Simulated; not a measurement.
## ThSi₂: single-point calculation

- system: ThSi₂ (Imma, 6 atoms in the cell)
- method: DFT PBEsol, scalar-relativistic, plane waves, PAW, no spin polarisation

The structure was built on a prototype by a generator; it need not be a known phase. Figures and captions count atoms from 1; the log counts them from 0 in places.

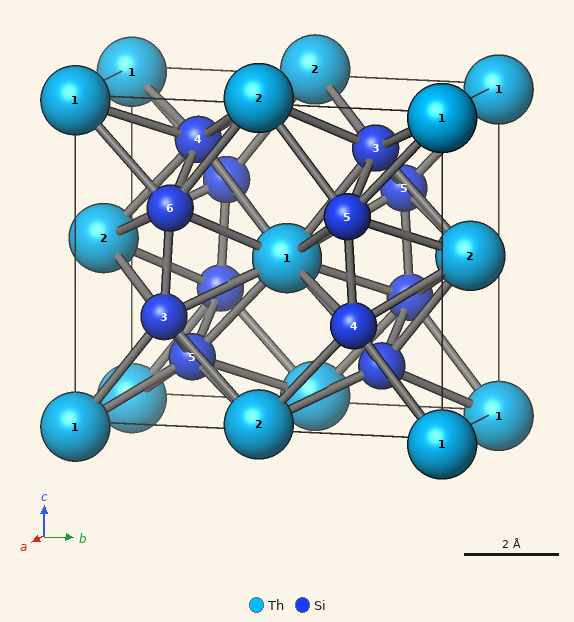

**Figure 1.** The structure as given in the input (ball-and-stick view of the cell 2 times as large as that of the calculation, set on its symmetry axes, seen slightly off an axis; atoms are numbered from 1 in the order of the input). Near neighbours in the crystal (not all of them lie inside the picture): Th has 12 Si at 3.09 to 3.18 Å; Si has 3 Si at 2.36 to 2.37 Å and 6 Th at 3.09 to 3.18 Å.

## Input
```yaml
crystal:
  lattice:
    - [4.0926264803, 0.0, 0.0]
    - [2.0463132401, -3.5443185001, -4.1174272388]
    - [2.0463132402, 3.5443185001, -4.1174272388]
  atoms:
    - { symbol: Th, position: [1.0, 1.017069572, -0.017069572] }
    - { symbol: Th, position: [0.5, 0.482930428, 0.517069572] }
    - { symbol: Si, position: [0.2415981152, 0.4250685515, 0.0917352181] }
    - { symbol: Si, position: [0.7584018848, 0.9082647819, 0.5749314485] }
    - { symbol: Si, position: [0.7415981152, 0.5917352181, 0.9250685515] }
    - { symbol: Si, position: [0.2584018848, 0.0749314485, 0.4082647819] }
basis:
  ecutwfc: 420
kpoints:
  mp_grid: { grid: [12, 12, 12] }
hamiltonian:
  xc: pbesol
scf:
  occupations: { method: gaussian, width: 0.15 }
output:
  forces: true
  stress: true
  eigenvalues: true
```

Hardware: 4 threads of Arm Neoverse V2, 24 GiB of memory available, shared host.

Launch command:
```bash
dft run input.yaml --threads 4 --pin off --max-ram 10240MiB --backend cpu --events-out ev --progress --plain --runs-dir out
```

## The program's output
```
Engine: dft, aarch64-unknown-linux-gnu
Pseudopotentials: kind: paw
Pseudopotential: Th, paw, valence charge 12, recommended cutoff 420 eV (normal), Th.paw
Pseudopotential: Si, paw, valence charge 4, recommended cutoff 420 eV (normal), Si.paw
Functional definition: PBEsol
  exchange = pbesol_x
  correlation = pbesol_c
Crystal: 6 atoms, lattice volume = 119.451 Å³
Basis set: ecut = 420 eV, 2373 PW (Γ), exchange–correlation on 60×80×80 points (8 copies of the dense FFT grid, shifted against one another)
Bands: 26, of which v1, the nominal top of the filled ones, is band 20 counted from 1 (19 counted from 0)
Symmetry: 8 space group operations
Space group: Imma (ITA 74), of the structure as read, at distance tolerance 4.9e-5 Å
k-points: 280 of 1728
Non-local potential: Th, projectors of the file, l = 0: 3, l = 1: 2, l = 2: 2, l = 3: 3
Non-local potential: Si, projectors of the file, l = 0: 2, l = 1: 2, l = 2: 2
PAW form: soft (Blöchl's): semilocal exchange-correlation on the pseudo side does not see the compensation charge
PAW frozen core: Th, regenerated for the run's functional, and the local potential with it (the file was generated under x = pbe(κ = 0.804, μ = 0.2195149727645171), c = pbe(β = 0.06672455060314922))
PAW frozen core: Si, regenerated for the run's functional, and the local potential with it (the file was generated under x = pbe(κ = 0.804, μ = 0.2195149727645171), c = pbe(β = 0.06672455060314922))
PAW one-centre angular grid: Th, 590 points (default); XC on 64 Gauss nodes
PAW one-centre angular grid: Si, 110 points (default); XC on 64 Gauss nodes
Initial density: superposition of atomic densities (neutral atoms: chi_scale 0, normalization atom), corrected by the library's trained network
Initial wavefunctions: pseudopotential atomic-orbital guess
Functional: x = pbesol(κ = 0.804, μ = 0.12345679012345678), c = pbesol(β = 0.046)
SCF iter   1: F=—  HF=-28602.244518 eV  |F-HF|=—  |Δ(HF+E_count)|=         —  Δρ=3.88e-3  dr2=2.55e-2  ethr=1.77e-3  ⟨swp⟩=7.0  Hψ=37768  notcnv=0
preconditioner: auto → Kerker (q_TF=auto, 2.274 Å⁻¹)  [metal: Δε(μ)=0.008 eV  Ē_g=10.041 eV  σ=0.150 eV  W_gap=0.03  n_scr=16 (ndim 8)  ℏωp=20.4 eV  f_vac=0.000  D(μ)=3.14/eV (n_scr^D=16)]
SCF iter   2: F=—  HF=-28602.239933 eV  |F-HF|=—  |Δ(HF+E_count)|=   4.59e-3  Δρ=2.29e-3  dr2=8.66e-3  ethr=6.38e-5  ⟨swp⟩=2.1  Hψ=12023  notcnv=0
SCF iter   3: F=—  HF=-28602.237577 eV  |F-HF|=—  |Δ(HF+E_count)|=   2.36e-3  Δρ=3.78e-4  dr2=3.04e-4  ethr=2.16e-5  ⟨swp⟩=2.1  Hψ=9776  notcnv=0
SCF iter   4: F=—  HF=-28602.237484 eV  |F-HF|=—  |Δ(HF+E_count)|=   9.26e-5  Δρ=1.01e-4  dr2=1.06e-5  ethr=7.61e-7  ⟨swp⟩=2.1  Hψ=10398  notcnv=0
SCF iter   5: F=—  HF=-28602.237478 eV  |F-HF|=—  |Δ(HF+E_count)|=   5.86e-6  Δρ=1.33e-5  dr2=2.65e-7  ethr=2.66e-8  ⟨swp⟩=2.3  Hψ=12418  notcnv=0
SCF iter   6: F=-28602.237478 eV  HF=-28602.237478 eV  |F-HF|=1.32e-8  |Δ(HF+E_count)|=   1.74e-8  Δρ=2.72e-6  dr2=1.82e-8  ethr=2.50e-10  ⟨swp⟩=10.2  Hψ=36890  notcnv=0
SCF 1 converged in 6 iterations: F = -28602.237478 eV  dr2 = 1.82e-8
  greatest PAW one-centre occupation: 0.978 electrons in one spin orbital (limit 2), on the Th atom at site 1 (counted from 0), in its partial waves of l = 0
```

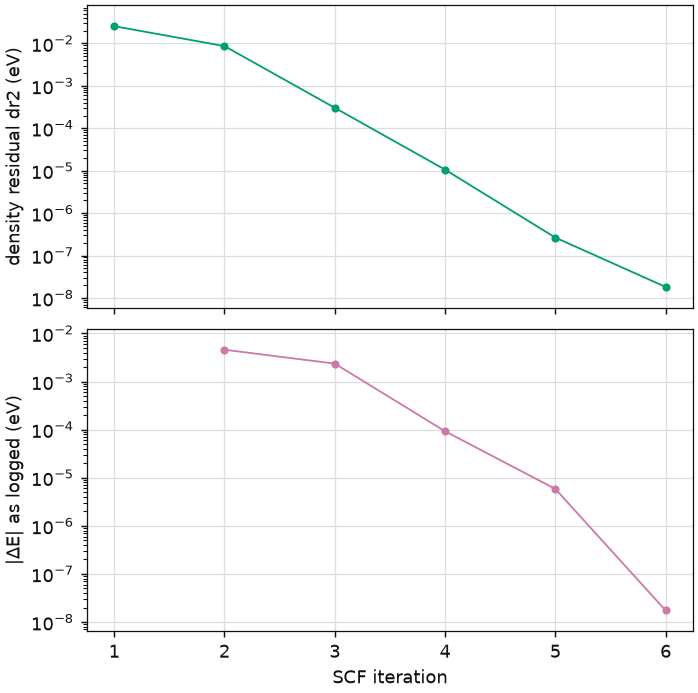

**Figure 2.** Convergence of the self-consistent field: density residual dr2 and size of the energy change against the SCF iteration. The residual falls at every step.

```
SCF converged after 6 iterations
Free energy (F): -28602.237478 eV
Harris-Foulkes:  -28602.237478 eV  (|F-HF|=1.32e-8)
Internal energy: -28602.202210 eV  (E = F + TS)
E sigma→0 (E₀):  -28602.219844 eV
Entropy (-TS):   -0.035268 eV (-5.878 meV/atom)
Fermi energy:    13.472662 eV
--- Per-component energies (eV) ---
  E_band       = 64.868885
  E_kinetic    = 623.165118
  E_local      = -700.388370  (includes V_loc(G=0)·N_el)
  E_nonlocal   = 424.318550
  E_hartree    = 187.465024
  E_xc         = -997.038123
  E_vxc        = -551.364273  (∫ρ·V_xc dr)
  E_paw        = -25744.322944  (= ΣΔE_a)
  E_vpaw       = -105.794053  (= ΣTr[D̂ρ^β])
  E_aug_tail   = 0.000022  (compensation charges beyond the density's cutoff)
  E_ewald      = -2395.802387
  E_core_change = 0.400900  (= ΣΔE_core)
  E_smearing   = -0.035268  (= −TS)
  E_closure    = 0.000000  (closes the sum)
  Σ components = -28602.237478   (vs F -28602.237478, Δ=0.00e0)
--- Forces (eV/Å), atoms counted from 1 ---
  atom   1  Th     0.00000000     0.70085387     0.00000000
  atom   2  Th    -0.00000000    -0.70085387    -0.00000000
  atom   3  Si     0.00000000     0.03314359     0.04571198
  atom   4  Si     0.00000000     0.03314359    -0.04571198
  atom   5  Si    -0.00000000    -0.03314359     0.04571198
  atom   6  Si    -0.00000000    -0.03314359    -0.04571198
  max |Σ_I F_I| component: 1.39e-17 eV/Å
--- Stress (GPa, compression-positive) ---
       -0.253589       0.000000       0.000000
        0.000000       0.660303       0.000000
        0.000000       0.000000      -0.057406
  P = ⅓ Tr σ = 0.1164 GPa (1.164 kbar)
--- Band table (eV; the first three rows and the last of 280) ---
  k-point 0: bands = ["-25.8527", "-25.8003", "-4.2897", "-4.2475", "-3.8582", "-3.7346", "-3.6108", "-3.6030", "1.5748", "3.4733", "6.2556", "8.7417", "9.7285", "9.8963", "9.9014", "11.1353", "11.4778", "11.5477", "11.9663", "13.2881", "13.7774", "13.7967", "15.2316", "15.2695", "15.3169", "15.6402"]
  k-point 1: bands = ["-25.8519", "-25.8010", "-4.2839", "-4.2460", "-3.8709", "-3.7342", "-3.6182", "-3.6121", "1.6369", "3.4887", "6.2690", "8.7739", "9.7105", "9.7650", "9.9126", "10.9687", "11.5582", "11.7620", "11.9496", "13.1986", "13.6954", "13.7567", "15.1893", "15.1962", "15.2903", "15.6114"]
  k-point 2: bands = ["-25.8497", "-25.8031", "-4.2717", "-4.2356", "-3.9076", "-3.7330", "-3.6596", "-3.6155", "1.8146", "3.5216", "6.3191", "8.8685", "9.3121", "9.8552", "9.9378", "10.6729", "11.5020", "11.9742", "12.2226", "13.0336", "13.5943", "13.6509", "14.9534", "15.1088", "15.1915", "15.5445"]
  k-point 279: bands = ["-25.8109", "-25.8109", "-4.3889", "-4.3889", "-3.9951", "-3.9951", "-3.7429", "-3.7429", "4.0147", "4.0147", "5.4482", "5.4482", "9.2416", "9.2416", "10.7813", "10.7813", "11.2707", "11.2707", "11.8989", "11.8989", "15.1079", "15.1079", "15.2149", "15.2149", "15.8051", "15.8051"]
```

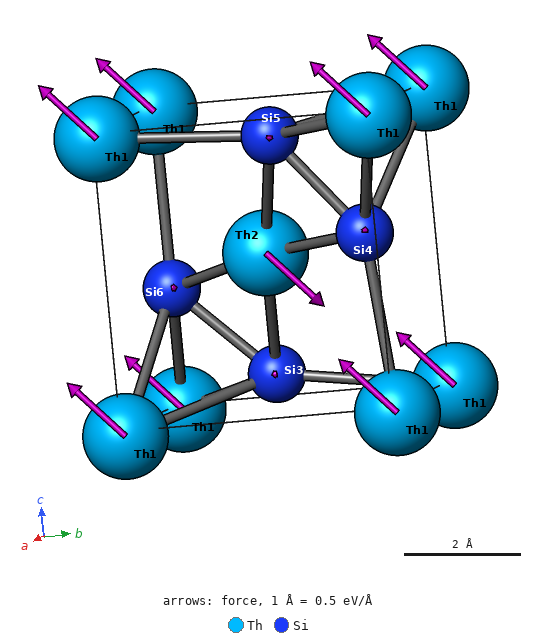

**Figure 3.** Forces on the atoms as pink arrows (ball-and-stick view of the cell of the calculation, seen slightly off an axis; atoms are numbered from 1 in the order of the input). The largest act on Th1, Th2 (0.70 eV/Å). The geometry is not a stationary point of this energy.

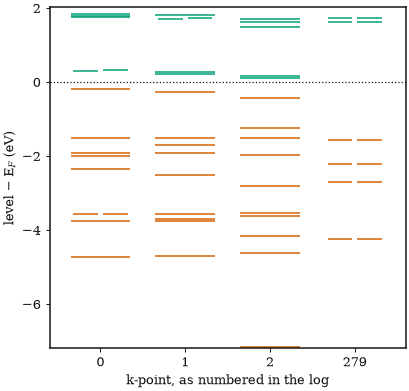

**Figure 4.** Kohn–Sham levels near the Fermi level (dotted) at the few k-points that the log prints; levels within 0.02 eV of each other stand side by side. The system is metallic on the full mesh.

## Summary

| quantity | value |
| --- | --- |
| outcome | converged |
| space group (tolerance 0.01 Å) | Imma (74) |
| electrons treated | 40 |
| free energy | −28602.2375 eV |
| Fermi energy | 13.473 eV |
| gap on the k-point mesh | none (metallic) |
| pressure | 0.12 GPa |
| largest force (length of the vector) | 0.701 eV/Å |
| wall time | 13 s (CPU time 51 s) |
| peak memory | 0.92 GiB |

## Notes

Spin–orbit coupling is left out, which matters for Th.
